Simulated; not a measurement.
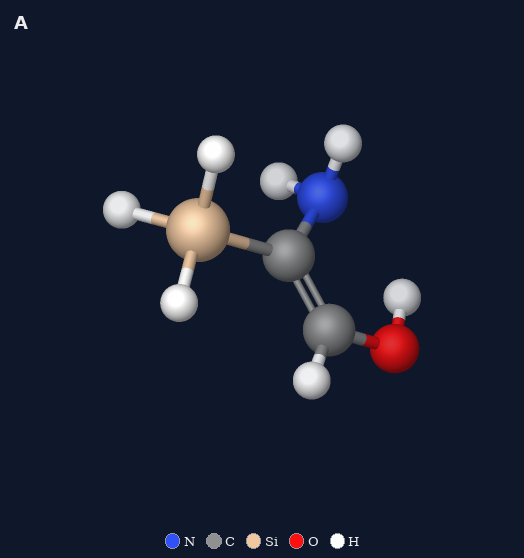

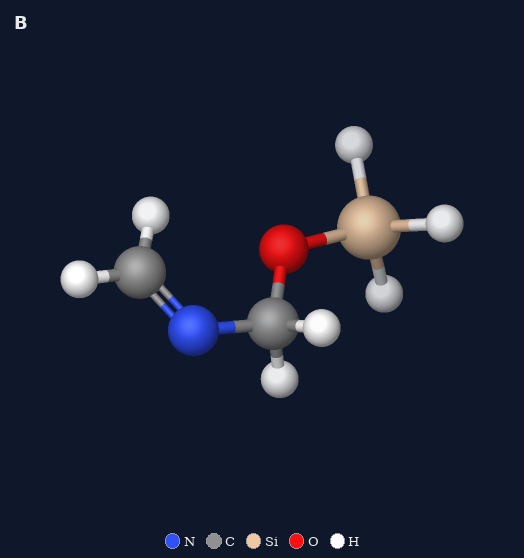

2 stationary structures of one formula. Geometries: PBE0-D4/def2-TZVP. Electronic energies: CCSD(T)/CBS (MP2 limit from def2-TZVPP and def2-QZVPP plus CCSD(T) − MP2), without zero-point energy. No frequency run is at hand to confirm each as a minimum. Each is one conformer, not always the lowest.

Are they conformers, stereoisomers or constitutional isomers?

Answer. They are constitutional isomers of C2H7NOSi: A `N/C([SiH3])=C\O`, B `C=NCO[SiH3]`.

Which structure is the most stable?

Answer. B is lowest; A lies 12.0 kcal/mol above it.

Give E(B) − E(A) in kcal/mol at these levels too: B2PLYP (frozen core)/def2-TZVPP; B3LYP-D4/def2-TZVPP; ωB97X-V/def2-TZVPP; PBE-D4/def2-TZVPP; RHF-MP2 (frozen core)/def2-QZVPP; CCSD(T)/CBS (MP2 limit from def2-TZVPP and def2-QZVPP plus CCSD(T) − MP2); PBE0-D4/def2-TZVPP; ωB97M-V/def2-TZVPP.

```tsv
level	E(B) − E(A) (kcal/mol)
B2PLYP (frozen core)/def2-TZVPP	−13.2
B3LYP-D4/def2-TZVPP	−12.2
ωB97X-V/def2-TZVPP	−12.3
PBE-D4/def2-TZVPP	−6.9
RHF-MP2 (frozen core)/def2-QZVPP	−11.6
CCSD(T)/CBS (MP2 limit from def2-TZVPP and def2-QZVPP plus CCSD(T) − MP2)	−12.0
PBE0-D4/def2-TZVPP	−8.1
ωB97M-V/def2-TZVPP	−11.2
```

Cost: 14 of the runs behind this (inputs of 12 atoms) took 2 to 28 s of wall time each (median 5.4 s), on 4 threads of Arm Neoverse V1 or Arm Neoverse V2. Of these: PBE-D4/def2-TZVPP single point (2 runs), 2 to 2.7 s each; MP2/def2-QZVPP single point (2 runs), 22 to 28 s each. The times give a sense of scale, and aren't a controlled comparison. The hosts were shared with other jobs. The program was a development build.
